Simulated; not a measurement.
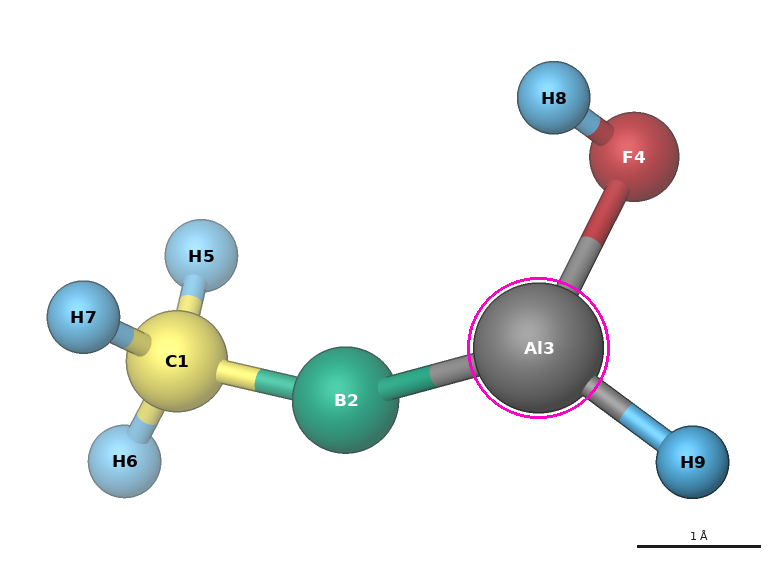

Orthographic view. Atoms fade into the background with distance from the viewer. The computed structure is the end point of a PBE-D4/def2-SVP optimisation. No frequency run is at hand to confirm it as a minimum.

Which atoms are bonded to the circled atom?

Answer. The circled atom is Al3; it is bonded to B2, F4, H9.

Of B2 and Al3, which is nearer the viewer?

Answer. Al3; the bond to B2 points away from the viewer, so it looks shorter than its 2.05 Å.

What is the shortest path along bonds from the circled atom to H7?

Answer. Al3–B2–C1–H7, 3 bonds; through space the two are 3.89 Å apart.

Cost: the run behind this (9 atoms in its input) took 36 s on 2 threads of AMD EPYC 7R32. The host was shared, so the time is rough. The program was a development build.
